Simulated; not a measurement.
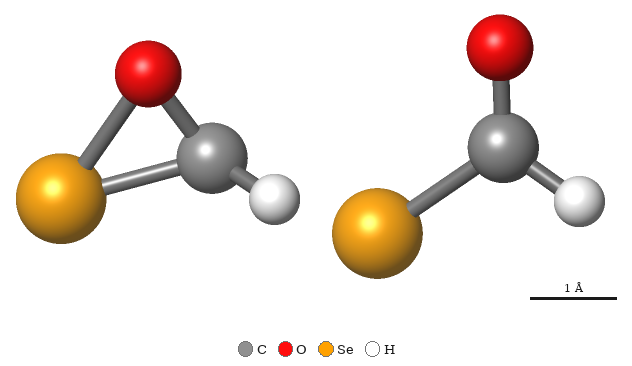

Two geometries of CHOSe (multiplicity 2), drawn at one scale. One is the start of a relaxation, the other its converged end. A ball-and-stick model, seen at a tilt.

Level of theory: UKS PBE0-D4/def2-TZVP. (force threshold 0.005 eV/Å; at most 200 steps)

**Which of the two is the end point?**

The right one is the relaxed one. The energy falls by 218.5 kJ/mol in 17 accepted moves (18 points after the start). The largest force component goes from 0.68 to 0.0018 eV/Å. The line search rejected the trial step at point 16 of the run. The atom that moves furthest after the best rigid fit is the O atom (0.52 Å). By element the largest moves are O 0.52 Å, Se 0.44 Å, C 0.43 Å, H 0.23 Å. Some distances before and after: O–Se 1.919 → 2.769 Å, C–O 1.326 → 1.191 Å, C–Se 1.848 → 1.919 Å, C–H 1.087 → 1.107 Å. Bond angles that change, for instance: O–C–Se 72.3° → 124.2°, Se–C–H 127.3° → 111.8°, O–C–H 120.1° → 124.1°. Cost: 79 s on 2 threads of Arm Neoverse V1, on a shared host.
